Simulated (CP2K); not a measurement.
# GFN0-xTB run of CBrCl2F (bromodichlorofluoromethane)

What is the energy change on altering one bond length of CBrCl2F (bromodichlorofluoromethane) at GFN0-xTB? 

The calculation is run with CP2K 2026.2.

1 further run of the same task is left out (set aside as unsound or not needed).

## 1. Starting point

The species is CBrCl2F (5 atoms), meant as a singlet with charge 0. As SMILES, `FC(Cl)(Cl)Br`. The coordinates come from a PBE0-D4/def2-TZVP relaxation.

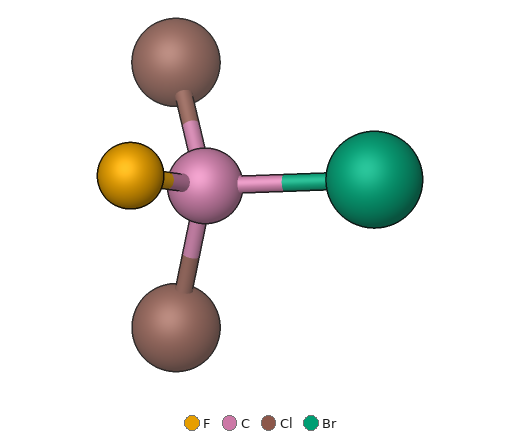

Viewed from a chosen angle; fluorine amber, carbon pink, chlorine brown, bromine teal.

## 2. The energy at GFN0-xTB

The input, molecule.inp:

```
&FORCE_EVAL
 METHOD QS
 &DFT
  CHARGE 0
  MULTIPLICITY 1
  &QS
   METHOD XTB
   EPS_DEFAULT 1.0E-10
   &XTB
    GFN_TYPE 0
    CHECK_ATOMIC_CHARGES F
   &END XTB
  &END QS
  &POISSON
   PERIODIC NONE
   POISSON_SOLVER ANALYTIC
  &END POISSON
  &SCF
   SCF_GUESS ATOMIC
   EPS_SCF 1.0E-07
   MAX_SCF 150
   ADDED_MOS 8
   &DIAGONALIZATION
    ALGORITHM STANDARD
   &END DIAGONALIZATION
   &MIXING
    METHOD DIRECT_P_MIXING
    ALPHA 0.4
   &END MIXING
   &SMEAR ON
    METHOD FERMI_DIRAC
    ELECTRONIC_TEMPERATURE [K] 300
   &END SMEAR
  &END SCF
  &PRINT
   &MOMENTS
    PERIODIC F
    REFERENCE COM
    MAX_MOMENT 1
   &END MOMENTS
   &MO ON
    ENERGIES T
    OCCUPATION_NUMBERS T
    NDIGITS 6
    &EACH
     QS_SCF 0
    &END EACH
    ADD_LAST NUMERIC
   &END MO
   &HIRSHFELD OFF
   &END HIRSHFELD
  &END PRINT
 &END DFT
 &SUBSYS
  &CELL
   ABC [angstrom] 10.8 10.9 10
   PERIODIC NONE
  &END CELL
  &COORD
   UNIT bohr
   F     -0.2747662     0.1247219     2.6306877
   C     -0.0136060    -0.0857936     0.1362493
   Cl     2.3727401    -2.3028203    -0.4986987
   Cl    -2.9050760    -1.0786557    -1.1546227
   Br     0.9146274     3.2034637    -1.1916613
  &END COORD
  &TOPOLOGY
   &CENTER_COORDINATES
   &END CENTER_COORDINATES
  &END TOPOLOGY
 &END SUBSYS
&END FORCE_EVAL

&GLOBAL
 PROJECT molecule
 RUN_TYPE ENERGY
 PRINT_LEVEL MEDIUM
&END GLOBAL
```

Run with:

```bash
$ OMP_NUM_THREADS=1 cp2k.psmp -i molecule.inp -o molecule.out
```

The log of the run:

```text
CP2K| version string:                                       CP2K version 2026.2
[...]
 GLOBAL| Method name                                                        CP2K
[...]
 GLOBAL| Run type                                                         ENERGY
[...]
                             - Atoms:                                          5
[...]
                             - Spherical basis functions:                     35
[...]
 Number of electrons:                                                         32
[...]
  Fermi energy:                                                -0.28686027775610
[...]
 TB_DIPOLE| Moment [Debye]         -0.07078125      -0.05082188       0.47133068
 TB_DIPOLE| Derivative [a.u.]       0.00000000       0.00000000       0.00000000
[...]
 ENERGY| Total FORCE_EVAL ( QS ) energy [hartree]            -18.182327511467598
[...]
```

Run time: 1.1 s. Hardware: 1 thread of Intel Xeon Platinum 8259CL at 2.50GHz (Skylake/Cascade Lake), shared host; peak memory 0.19 GiB.

## 3. The distorted shape, same level

The input, calc.inp:

```
&GLOBAL
    PROJECT calc
    RUN_TYPE ENERGY
    PRINT_LEVEL MEDIUM
&END GLOBAL
&FORCE_EVAL
    METHOD QUICKSTEP
    &DFT
        CHARGE 0
        MULTIPLICITY 1
        # Quickstep
        &QS
            METHOD XTB
            EPS_DEFAULT 1.0E-10
            &XTB
                GFN_TYPE 0
                CHECK_ATOMIC_CHARGES F
            &END XTB
        &END QS
        &POISSON
            PERIODIC NONE
            POISSON_SOLVER ANALYTIC
        &END POISSON
        # SCF settings
        &SCF
            SCF_GUESS ATOMIC
            EPS_SCF 1.0E-07
            MAX_SCF 150
            ADDED_MOS 8
            &DIAGONALIZATION
                ALGORITHM STANDARD
            &END DIAGONALIZATION
            &MIXING
                METHOD DIRECT_P_MIXING
                ALPHA 0.4
            &END MIXING
            &SMEAR ON
                METHOD FERMI_DIRAC
                ELECTRONIC_TEMPERATURE [K] 300
            &END SMEAR
        &END SCF
        &PRINT
            &MOMENTS
                PERIODIC F
                REFERENCE COM
                MAX_MOMENT 1
            &END MOMENTS
            &MO ON
                ENERGIES T
                OCCUPATION_NUMBERS T
                NDIGITS 6
                &EACH
                    QS_SCF 0
                &END EACH
                ADD_LAST NUMERIC
            &END MO
            &HIRSHFELD OFF
            &END HIRSHFELD
        &END PRINT
    &END DFT
    # structure
    &SUBSYS
        &CELL
            ABC [angstrom] 10.6 10.9 10
            PERIODIC NONE
        &END CELL
        &COORD
            UNIT bohr
            F     -0.5638924     0.0254433     2.5016100
            C     -0.3027322    -0.1850722     0.0071715
            Cl     2.0836139    -2.4020989    -0.6277765
            Cl    -2.9050760    -1.0786557    -1.1546227
            Br     0.6255012     3.1041851    -1.3207390
        &END COORD
        &TOPOLOGY
            &CENTER_COORDINATES
            &END CENTER_COORDINATES
        &END TOPOLOGY
    &END SUBSYS
&END FORCE_EVAL
```

Run with:

```bash
$ OMP_NUM_THREADS=1 cp2k.psmp -i calc.inp -o calc.out
```

The log of the run:

```text
CP2K| version string:                                       CP2K version 2026.2
[...]
 GLOBAL| Method name                                                        CP2K
[...]
 GLOBAL| Run type                                                         ENERGY
[...]
                             - Atoms:                                          5
[...]
                             - Spherical basis functions:                     35
[...]
 Number of electrons:                                                         32
[...]
  Fermi energy:                                                -0.27885670032322
[...]
 TB_DIPOLE| Moment [Debye]         -1.02152380      -0.47157707       0.23486566
 TB_DIPOLE| Derivative [a.u.]       0.00000000       0.00000000       0.00000000
[...]
 ENERGY| Total FORCE_EVAL ( QS ) energy [hartree]            -18.170259050684397
[...]
```

Run time: 1.1 s. Hardware: 1 thread of Intel Xeon Platinum 8259CL at 2.50GHz (Skylake/Cascade Lake), shared host; peak memory 0.19 GiB.

## 4. Summary of results

Level: GFN0-xTB.

```
                                                          quantity         value
                                         first shape: total energy  -18.18233 Eh
            first shape: dipole moment (from atomic charges alone)        0.48 D
                                          first shape: HOMO energy     -11.39 eV
                                          first shape: LUMO energy      -6.93 eV
                                        first shape: HOMO–LUMO gap       4.46 eV
                                    first shape: dispersion energy  -4.37 kJ/mol
                                     distorted shape: total energy  -18.17026 Eh
        distorted shape: dipole moment (from atomic charges alone)        1.15 D
                                      distorted shape: HOMO energy     -11.29 eV
                                      distorted shape: LUMO energy      -6.71 eV
                                    distorted shape: HOMO–LUMO gap       4.58 eV
                                distorted shape: dispersion energy  -4.38 kJ/mol
energy change with the C2–Cl4 bond shortened from 1.756 to 1.581 Å      0.328 eV
```

**Reading.** With the C2–Cl4 bond shortened from 1.756 to 1.581 Å the energy rises by 0.33 eV (31.7 kJ/mol). The first shape isn't relaxed at this level, so the change isn't measured from a minimum. The dipole (first shape) comes from point charges on the atoms alone, without atomic dipoles, so it is partial. The dipole (distorted shape) comes from point charges on the atoms alone, without atomic dipoles, so it is partial.
